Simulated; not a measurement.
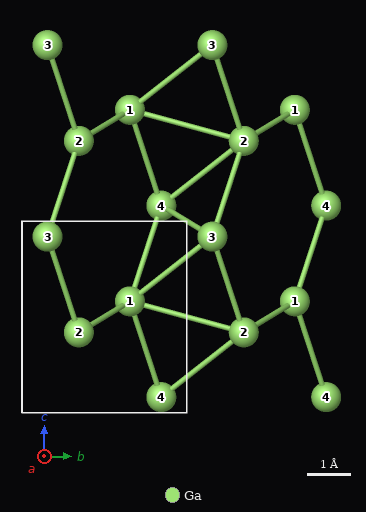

This is the input geometry for a relaxation of solid Ga (built on the alpha type) (coarse preliminary run). Style: ball-and-stick. Shown: the cell of the calculation, repeated 1 × 2 × 2 with one cell outlined, along the a axis.

Computed with an electronic-structure code, DFT PBE, scalar-relativistic, plane waves, PAW.

Input file:
```yaml
crystal:
  lattice:
    - [2.2615, -3.8305, 0.0]
    - [2.2615, 3.8305, 0.0]
    - [0.0, 0.0, 4.524]
  atoms:
    - { symbol: Ga, position: [0.3451, 0.6549, 0.581] }
    - { symbol: Ga, position: [0.6549, 0.3451, 0.419] }
    - { symbol: Ga, position: [0.8451, 0.1549, 0.919] }
    - { symbol: Ga, position: [0.1549, 0.8451, 0.081] }
basis:
  ecutwfc: 600
  ecutrho_ratio: 5
kpoints:
  mp_grid: { grid: [6, 6, 4] }
hamiltonian:
  xc: pbe
scf:
  occupations: { method: gaussian, width: 0.05 }
output:
  forces: true
  stress: true
  eigenvalues: true
relax:
  f_tol: 0.03
  max_steps: 60
  cell: { stress_tol: 0.6 }
```

**What does the optimiser find from here?**

The energy falls by 20.1 meV per cell of the calculation in 2 accepted moves (3 points after the start). Largest force component: 0.13 eV/Å at the start, 0.005 eV/Å at the end. Pressure: 1.96 GPa at the start and −0.01 GPa at the end. At 1 point the geometry stayed and the basis and grid were re-selected for the new cell (energy shift of less than 0.05 meV per cell of the calculation at most each time). The largest moves relative to the cell, 0.016 Å, are those of Ga1, Ga2, Ga3 and Ga4. Ga3 goes along [−1 1 −2]. The volume changes by +3.6 %, with a = b 4.448 → 4.487 Å (+0.9 %), c 4.524 → 4.598 Å (+1.6 %), γ 118.9° → 118.6°. Among the contacts that change: Ga1–Ga2 2.484 → 2.532 Å, Ga1–Ga2 (another image) 2.788 → 2.814 Å, Ga1–Ga4 2.691 → 2.716 Å, Ga1–Ga3 2.730 → 2.754 Å. The space group stays Cmce (No. 64). The run took of the order of 70 core-seconds on a shared host.

History of the run:

```tsv
step	E − E(0), meV/atom	largest force component, eV/Å	pressure, GPa	volume, Å³/atom	note
0	0.00	0.1308	1.96	19.595	
1	-4.62	0.0504	0.35	20.172	
2	-5.02	0.0050	-0.01	20.309	
3	-5.03	0.0050	-0.01	20.309	same geometry, new basis
```

Final geometry:

```
CELL_PARAMETERS angstrom
2.28911 -3.85875 0.00000
2.28911 3.85875 0.00000
0.00000 0.00000 4.59840
ATOMIC_POSITIONS crystal
Ga 0.34367 0.65633 0.58355
Ga 0.65633 0.34367 0.41645
Ga 0.84367 0.15633 0.91645
Ga 0.15633 0.84367 0.08355
```

After the run, drawn alike:

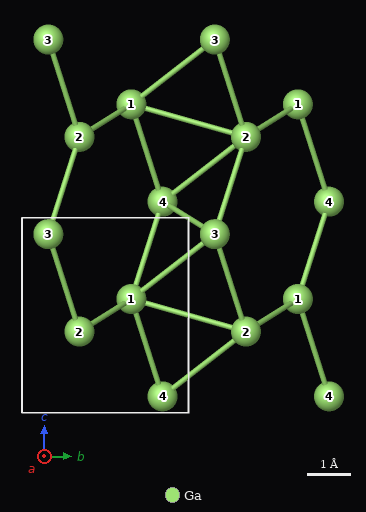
